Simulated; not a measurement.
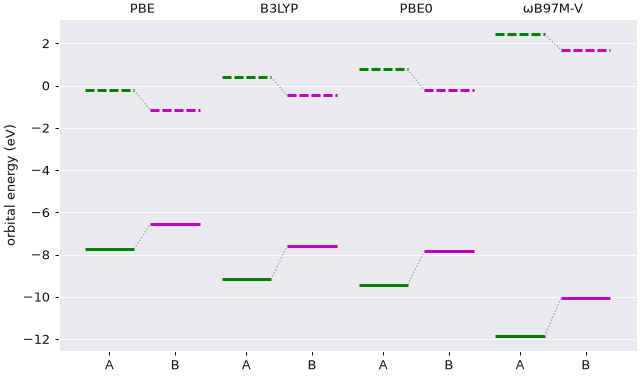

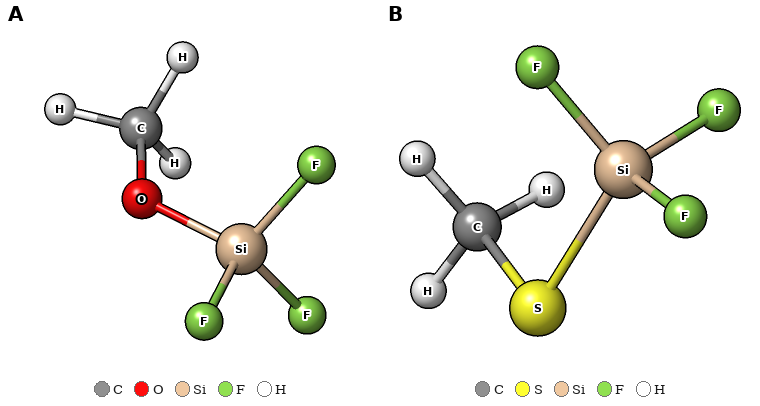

One change: A, CH₃F₃OSi (SMILES CO[Si](F)(F)F), becomes B, CH₃F₃SSi (SMILES CS[Si](F)(F)F). CH₃O (bound through O) on Si is replaced by CH₃S (bound through S). HOMO (solid) and LUMO (dashed) computed in def2-TZVPP at PBE0-D4/def2-TZVP geometries, both minima by their frequencies, gas phase. Empty levels above zero depend strongly on the basis.

Question: What does the change do to HOMO and LUMO?

Answer: PBE: the HOMO rises by 1.19 eV, the LUMO falls by 0.95 eV, and the separation goes from 7.52 to 5.38 eV. B3LYP: the HOMO rises by 1.59 eV, the LUMO falls by 0.87 eV, and the separation goes from 9.58 to 7.11 eV. PBE0: the HOMO rises by 1.59 eV, the LUMO falls by 0.98 eV, and the separation goes from 10.19 to 7.62 eV. ωB97M-V: the HOMO rises by 1.81 eV, the LUMO falls by 0.73 eV, and the separation goes from 14.27 to 11.74 eV.

Question: Do the functionals agree on the effect?

Answer: They agree on the direction for both levels; the HOMO shift lies between 1.19 and 1.81 eV and the LUMO shift between −0.98 and −0.73 eV, while the separations themselves differ by up to 6.8 eV between functionals.
